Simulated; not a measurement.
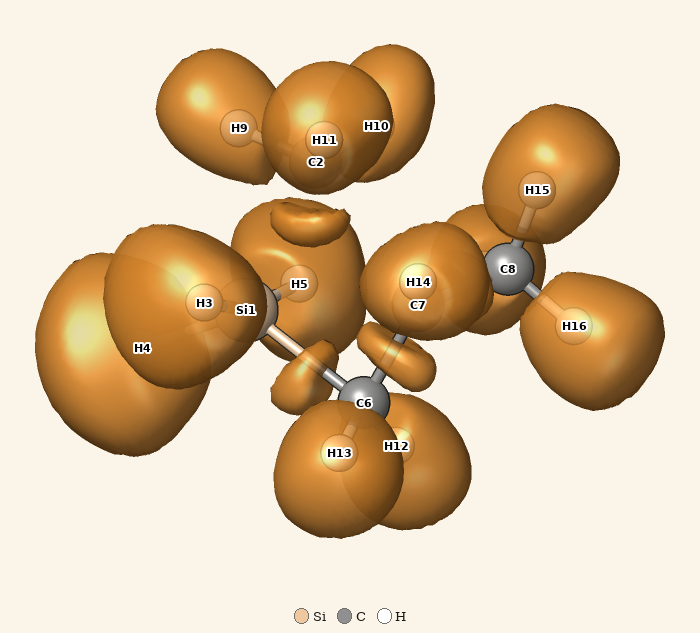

The picture shows: C3H9Si···CH3. Isosurface of the electron localisation function at 0.8 (orange), seen across its widest extent. Only the valence region is drawn (cores and ρ < 0.01 e/Å³ removed).

A transition-state structure; geometry: PBE0-D4/def2-TZVP.

Theory: RKS PBE0-D4/def2-TZVPP.

The calculation's input:

```
crystal:
  periodic: [false, false, false]
  atoms:
    - {symbol: Si, position_ang: [-0.323910, -0.972738, 1.173306]}
    - {symbol: C, position_ang: [0.730948, 0.868000, 1.129699]}
    - {symbol: H, position_ang: [1.081974, -1.505458, 1.351937]}
    - {symbol: H, position_ang: [-0.954391, -1.860994, 2.232892]}
    - {symbol: H, position_ang: [-1.515029, -0.036326, 1.048931]}
    - {symbol: C, position_ang: [-0.306557, -1.341171, -0.742618]}
    - {symbol: C, position_ang: [0.359692, -0.074624, -0.863013]}
    - {symbol: C, position_ang: [-0.378968, 1.073184, -1.441276]}
    - {symbol: H, position_ang: [0.639452, 0.823595, 2.225093]}
    - {symbol: H, position_ang: [0.218901, 1.776131, 0.823015]}
    - {symbol: H, position_ang: [1.799493, 0.891456, 0.923740]}
    - {symbol: H, position_ang: [-1.316483, -1.380840, -1.139709]}
    - {symbol: H, position_ang: [0.289330, -2.224116, -0.945230]}
    - {symbol: H, position_ang: [1.437253, -0.090758, -0.967669]}
    - {symbol: H, position_ang: [0.171389, 2.011530, -1.375037]}
    - {symbol: H, position_ang: [-0.586702, 0.864665, -2.496422]}
    - {symbol: H, position_ang: [-1.346391, 1.178362, -0.937739]}
basis:
  gaussian: {orbitals: def2-TZVPP}
hamiltonian: {xc: pbe0, dispersion: d4}
output: {orbitals: {seedname: orbitals}}
```

Launched as:

```sh
dft run in.yaml --threads 8 --pin off --events-out ev --progress --plain --max-ram 19148MiB
```

Q: Where are the electrons localised?

A: The ELF exceeds this value in two regions between bonded C–C atoms (shared pairs), one region between bonded C–Si atoms (shared pairs), twelve regions around hydrogen nuclei and one region wrapped around C (its valence shell). Along the contacts the grid gives the following. C2···Si1 (2.12 Å): the ELF peaks at about 0.85 between the atoms. C–C (1.44 Å): the ELF peaks at about 0.95 between the atoms, as expected for a covalent bond.

Time and hardware: the PBE0-D4/def2-TZVPP run behind this (17 atoms in its input) took 3.2 s of wall time on 8 threads of Arm Neoverse V1. The host was shared, and the program was a development build.
